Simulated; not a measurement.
**Geometry relaxation, with input and output: CmSb (part 3 of 3)**

The same run, continued: CmSb (slab, 6 atoms in the cell); DFT PBE+U, scalar-relativistic, plane waves, PAW, Ueff = 4 eV on Cm f, spin-polarised; cutoff 420 eV, 6×6×1 k-mesh, Gaussian smearing of 0.05 eV, collinear spins. It belongs to a series of runs on one base structure; here: (1 1 1) slab, atoms relaxed.

Geometry of the input (Å; fractional positions):
```
5.0257  0.0000  0.0000
-2.5128  4.3523  0.0000
0.0000  0.0000  24.2327
Cm 0.3333  0.6667  0.3095
Sb 0.6667  0.3333  0.3518
Cm 0.6667  0.3333  0.4788
Sb 0.0000  0.0000  0.5212
Cm 0.0000  0.0000  0.6482
Sb 0.3333  0.6667  0.6905
```

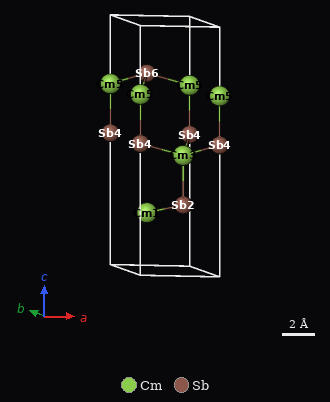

Figure 1. The geometry at step 3 of the log (ball-and-stick view of the cell of the calculation, with the vacuum cut short, seen slightly off an axis; atoms are numbered from 1 in the order of the input).

**Output, continued**
```
  k-point 1 ↑: bands = ["-51.6855", "-51.0563", "-50.3914", "-26.5273", "-26.5266", "-26.5195", "-26.4961", "-26.4959", "-25.8750", "-25.8741", "-25.8674", "-25.8486", "-25.8485", "-25.5203", "-25.4966", "-25.4959", "-25.4233", "-25.4230", "-21.6484", "-21.4956", "-21.4854", "-20.9501", "-20.8598", "-20.8511", "-20.2793", "-20.2050", "-20.1965", "-7.5858", "-6.8047", "-6.0144", "-4.8825", "-4.8589", "-4.8562", "-4.8359", "-4.8300", "-4.7601", "-4.6894", "-4.2191", "-4.2107", "-4.2080", "-4.2034", "-4.2028", "-4.1504", "-4.0946", "-3.5548", "-3.5458", "-3.5441", "-3.5398", "-3.5369", "-3.4984", "-3.4279", "-1.0891", "-0.9153", "-0.4132", "-0.1827", "0.0295", "0.3859", "0.7535", "1.1270", "1.3828", "1.5112", "2.6685", "2.7076", "3.2783", "3.4681", "3.5700", "4.1280", "4.1340", "4.3884", "4.6374", "4.9253", "5.2089", "5.5910", "5.6505"]
  k-point 2 ↑: bands = ["-51.6854", "-51.0562", "-50.3913", "-26.5252", "-26.5235", "-26.5178", "-26.4965", "-26.4958", "-25.8737", "-25.8706", "-25.8673", "-25.8489", "-25.8485", "-25.5204", "-25.4967", "-25.4949", "-25.4219", "-25.4208", "-21.6464", "-21.5245", "-21.4938", "-20.9480", "-20.8835", "-20.8572", "-20.2773", "-20.2281", "-20.2024", "-7.2838", "-6.5539", "-5.7649", "-4.8887", "-4.8637", "-4.8577", "-4.8291", "-4.8216", "-4.7780", "-4.7189", "-4.2280", "-4.2146", "-4.2116", "-4.1942", "-4.1895", "-4.1659", "-4.1124", "-3.5614", "-3.5478", "-3.5469", "-3.5323", "-3.5283", "-3.5128", "-3.4459", "-1.5137", "-1.0120", "-0.3285", "-0.0357", "-0.0328", "0.6506", "0.6609", "1.4428", "1.5668", "1.8026", "2.4827", "2.6810", "2.7313", "3.3364", "3.5668", "3.5812", "4.0855", "4.2192", "4.5216", "4.7389", "4.8875", "5.3143", "5.4958"]
  k-point 6 ↓: bands = ["-47.7854", "-47.2015", "-46.5474", "-26.5391", "-26.5376", "-26.5322", "-26.5143", "-26.5140", "-25.8926", "-25.8891", "-25.8869", "-25.8707", "-25.8706", "-25.6055", "-25.5678", "-25.5658", "-25.4527", "-25.4513", "-18.7223", "-18.6926", "-18.6817", "-18.1779", "-18.1289", "-18.0956", "-17.5135", "-17.4944", "-17.4604", "-6.9347", "-6.3024", "-5.7964", "-1.1213", "-0.7733", "-0.3265", "0.0902", "0.2106", "0.2409", "1.0444", "1.0910", "1.5090", "2.6008", "2.7459", "3.0844", "3.1189", "3.1398", "3.1514", "3.1918", "3.2179", "3.3170", "3.3538", "3.6855", "3.6881", "3.6936", "3.7252", "3.7722", "3.8225", "3.8880", "3.9498", "4.0026", "4.2489", "4.3431", "4.3582", "4.3923", "4.4021", "4.4055", "4.4670", "4.4713", "4.4982", "4.8141", "4.9739", "5.6397", "5.6492", "5.7112", "6.3668", "6.6558"]
Occupation matrices written to [file]
--- Relaxed structure (5 steps of the walk, 5 accepted, 0 SCFs on fresh bases) ---
  F+E_penalty+E_count = -68036.37478872 eV   max|allowed force component| = 1.131e-2 eV/Å
  atoms:
    - { symbol: Cm, position: [0.33333333333333337, 0.6666666666666667, 0.32279735091177136] }
    - { symbol: Sb, position: [0.6666666666666667, 0.33333333333333337, 0.3505078737510131] }
    - { symbol: Cm, position: [0.6666666666666667, 0.33333333333333337, 0.4798288606968759] }
    - { symbol: Sb, position: [6.985748641183632e-19, -2.851690494666224e-34, 0.5172519488485869] }
    - { symbol: Cm, position: [4.310670741670512e-19, 1.248843768353829e-33, 0.6457518447920471] }
    - { symbol: Sb, position: [0.33333333333333337, 0.6666666666666667, 0.6838621209997059] }
--- Löwdin populations: 6 sites ---
  site symbol       q [e]    m [muB]
     0     Cm     17.6269     7.6605
     1     Sb     15.3863    -0.1930
     2     Cm     17.5579     7.2244
     3     Sb     15.3861    -0.2183
     4     Cm     17.6014     7.1440
     5     Sb     15.2752    -0.6613
  spilling = 0.001679 (of n_electrons = 99.000000)
```

**File populations.tsv**
```
# site	symbol	l	j	q_up	q_dn
# orbitals = lowdin
# n_electrons = 99.000000
# spilling = 0.001679
# projection_atom_Cm: [Xe 4f14 5d10] 5f7 6s2 6p6 6d1 7s2
# projection_atom_Sb: [Kr] 4d10 5s2 5p3
0	Cm	0_6S	-	0.988579	0.990686
0	Cm	0_7S	-	0.459344	0.278261
0	Cm	1_6P	-	2.986818	2.984334
0	Cm	2_6D	-	1.214490	0.672825
0	Cm	3_5F	-	6.994492	0.057068
1	Sb	0_5S	-	0.762726	0.769983
1	Sb	1_5P	-	1.838585	2.025178
1	Sb	2_4D	-	4.995332	4.994527
2	Cm	0_6S	-	0.987685	0.990260
2	Cm	0_7S	-	0.343482	0.294995
2	Cm	1_6P	-	2.987326	2.985395
2	Cm	2_6D	-	1.078828	0.833237
2	Cm	3_5F	-	6.993834	0.062890
3	Sb	0_5S	-	0.767538	0.779409
3	Sb	1_5P	-	1.820701	2.027600
3	Sb	2_4D	-	4.995667	4.995168
4	Cm	0_6S	-	0.988152	0.990764
4	Cm	0_7S	-	0.352626	0.300905
4	Cm	1_6P	-	2.984850	2.986260
4	Cm	2_6D	-	1.054873	0.883883
4	Cm	3_5F	-	6.992207	0.066890
5	Sb	0_5S	-	0.811952	0.827823
5	Sb	1_5P	-	1.498167	2.144062
5	Sb	2_4D	-	4.996803	4.996356
```

**Trajectory as extended XYZ (Å, eV, eV/Å), 5 frames, from step=1 to step=5**
```
6
Lattice="5.0257 0.0000 0.0000 -2.5128 4.3523 0.0000 0.0000 0.0000 24.2327" Properties=species:S:1:pos:R:3:forces:R:3 step=1 energy=-68036.29451
Cm    0.0000    2.9016    7.5000    0.0000   0.0000   0.3583
Sb    2.5128    1.4508    8.5259    0.0000   0.0000  -0.5891
Cm    2.5128    1.4508   11.6034    0.0000   0.0000   0.3899
Sb    0.0000    0.0000   12.6293    0.0000   0.0000  -0.3231
Cm    0.0000    0.0000   15.7069    0.0000   0.0000   0.3465
Sb    0.0000    2.9016   16.7327    0.0000   0.0000  -0.1825
6
Lattice="5.0257 0.0000 0.0000 -2.5128 4.3523 0.0000 0.0000 0.0000 24.2327" Properties=species:S:1:pos:R:3:forces:R:3 step=2 energy=-68036.35949
Cm    0.0000    2.9016    7.6650    0.0000   0.0000   0.0620
Sb    2.5128    1.4508    8.4535    0.0000   0.0000   0.1187
Cm    2.5128    1.4508   11.6623    0.0000   0.0000  -0.1989
Sb    0.0000    0.0000   12.5562    0.0000   0.0000   0.1634
Cm    0.0000    0.0000   15.7276    0.0000   0.0000  -0.1864
Sb    0.0000    2.9016   16.6336    0.0000   0.0000   0.0390
6
Lattice="5.0257 0.0000 0.0000 -2.5128 4.3523 0.0000 0.0000 0.0000 24.2327" Properties=species:S:1:pos:R:3:forces:R:3 step=3 energy=-68036.37291
Cm    0.0000    2.9016    7.7458    0.0000   0.0000   0.0385
Sb    2.5128    1.4508    8.4868    0.0000   0.0000   0.0036
Cm    2.5128    1.4508   11.6381    0.0000   0.0000  -0.0427
Sb    0.0000    0.0000   12.5486    0.0000   0.0000   0.0305
Cm    0.0000    0.0000   15.6759    0.0000   0.0000  -0.0229
Sb    0.0000    2.9016   16.6030    0.0000   0.0000  -0.0071
6
Lattice="5.0257 0.0000 0.0000 -2.5128 4.3523 0.0000 0.0000 0.0000 24.2327" Properties=species:S:1:pos:R:3:forces:R:3 step=4 energy=-68036.37465
Cm    0.0000    2.9016    7.8052    0.0000   0.0000   0.0110
Sb    2.5128    1.4508    8.4951    0.0000   0.0000  -0.0217
Cm    2.5128    1.4508   11.6266    0.0000   0.0000   0.0190
Sb    0.0000    0.0000   12.5409    0.0000   0.0000  -0.0130
Cm    0.0000    0.0000   15.6546    0.0000   0.0000   0.0042
Sb    0.0000    2.9016   16.5757    0.0000   0.0000   0.0006
6
Lattice="5.0257 0.0000 0.0000 -2.5128 4.3523 0.0000 0.0000 0.0000 24.2327" Properties=species:S:1:pos:R:3:forces:R:3 step=5 energy=-68036.37479
Cm    0.0000    2.9016    7.8223    0.0000   0.0000   0.0014
Sb    2.5128    1.4508    8.4938    0.0000   0.0000  -0.0019
Cm    2.5128    1.4508   11.6276    0.0000   0.0000  -0.0012
Sb    0.0000    0.0000   12.5344    0.0000   0.0000  -0.0031
Cm    0.0000    0.0000   15.6483    0.0000   0.0000   0.0113
Sb    0.0000    2.9016   16.5718    0.0000   0.0000  -0.0066
```

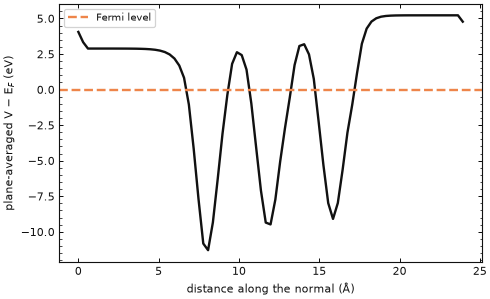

Figure 2. Plane average of the electrostatic potential energy of an electron across the cell, from the Fermi level. The vacuum level lies 5.22 eV above the Fermi level on the upper side and 2.88 eV on the lower.

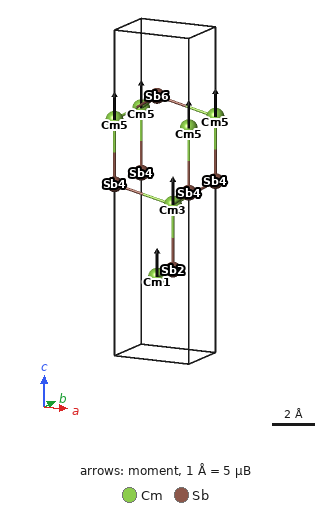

Figure 3. Magnetic moments of the sites as black arrows (ball-and-stick view of the cell of the calculation, with the vacuum cut short, seen slightly off an axis; atoms are numbered from 1 in the order of the input); small moments hardly show. The run is collinear, so the axis drawn is arbitrary. Site moments: Cm1 (7.00 μB); Cm3 (6.90 μB); Cm5 (6.88 μB); Sb6 (−0.31 μB); Sb4 (−0.11 μB); Sb2 (−0.08 μB). They are counted near the atoms and needn't add up to the moment of the cell.

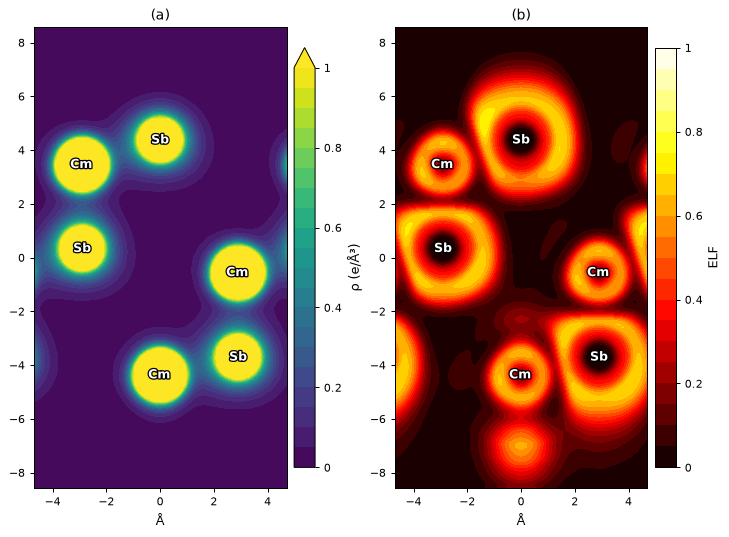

Figure 4. (a) valence charge density (pseudo); (b) electron localisation function on the (110) plane of the calculation cell, a cut from vacuum to vacuum. The plane passes through Cm and Sb nuclei. Cm–Sb (2.98 Å): the density is about 0.32 e/Å³ at the midpoint; the ELF is about 0.40 at the midpoint (no localised pair between them). Cm–Sb (3.04 Å): ρ at the midpoint is about 0.3 e/Å³; the ELF is about 0.45 at the midpoint; no shared electron pair. Cm–Sb (3.11 Å): ρ at the midpoint is about 0.26 e/Å³; the ELF is about 0.40 at the midpoint; no localised pair between them. The density dies away to nearly zero in the vacuum. The strong features right at Cm lie inside the PAW spheres (semicore, d or f shells) and say nothing about bonding. In a PAW calculation such maps are meaningful between the atoms, not at the nuclei.

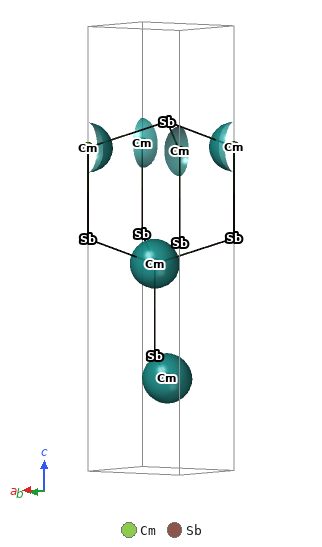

Figure 5. Isosurface of the spin density (up minus down) at +0.6 e/Å³ (teal), seen at an oblique angle. Sticks mark near contacts. The cell of the calculation (6 atoms) carries 21.0 μB net.

**Summary**

| quantity | value |
| --- | --- |
| outcome | converged |
| electrons treated | 99 |
| free energy | −68036.3748 eV |
| work function, top face | 5.22 eV |
| work function, bottom face | 2.88 eV |
| Fermi energy | 1.689 eV |
| gap on the k-point mesh | none (metallic) |
| net moment of the cell | 21.00 μB |
| integrated absolute moment | 22.77 μB |
| final volume | 530.05 Å³ |
| work function (upper face) | 5.22 eV |
| largest force (length of the vector) at the end | 0.011 eV/Å |
| wall time | 63 s (CPU time 3.8 min) |
| peak memory | 1.5 GiB |

**Remarks**

The electronic state found may not be the lowest one. Warnings of the run: the exchange-correlation potential is rough where the density is thin. DFT+U on an f shell has many self-consistent states, and spin–orbit coupling is left out here.

Hardware used: 4 threads of Intel Xeon 6975P-C (Granite Rapids). The host was shared, and the program was a development build.
